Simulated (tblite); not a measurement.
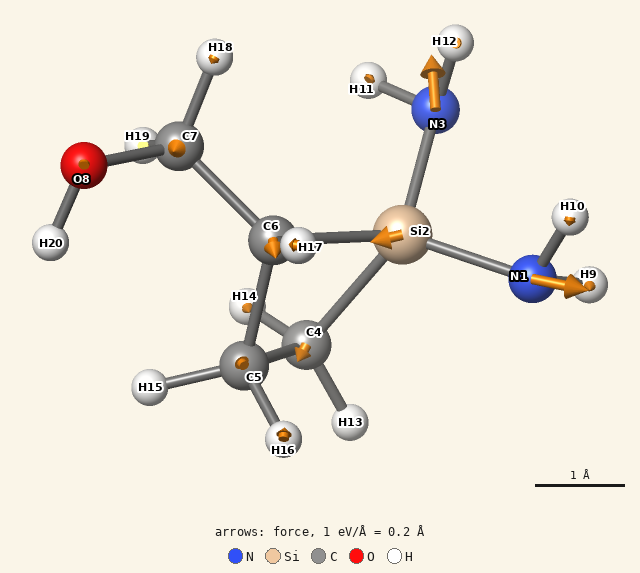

Starting geometry of C$_{4}$H$_{12}$N$_{2}$OSi with the computed forces as orange arrows. A ball-and-stick model, seen at a tilt.

Computed with tblite, GFN2-xTB geometry optimisation, gas phase. 

> Is this structure relaxed? If not, where do the atoms go?

It isn't relaxed: the largest force vector, on N3, is 3.47 eV/Å. The final displacements have little in common with the starting forces (cosine between the two patterns 0.13). The energy falls by 0.809 eV in 131 geometry steps. The largest move after the best rigid fit is that of H15, 1.04 Å. Largest moves by element: H 1.04 Å, N 0.51 Å, C 0.44 Å, O 0.36 Å, Si 0.10 Å. Near-neighbour distances that change, for instance: Si2–N3 1.657 → 1.729 Å, N1–Si2 1.654 → 1.723 Å, Si2–C4 1.851 → 1.906 Å, Si2–C6 1.865 → 1.919 Å. Bond angles that change, for instance: Si2–N1–H9 108.3° → 117.7°, N1–Si2–N3 102.7° → 111.9°, N3–Si2–C4 119.5° → 112.1°. Among other motions, torsion angles change about C4–C5 by about 35°, C5–C6 by about 35°, Si2–C6 by about 30°. The run took 3.5 s on 1 thread of Intel(R) Xeon(R) Processor @ 2.50GHz (shared host).
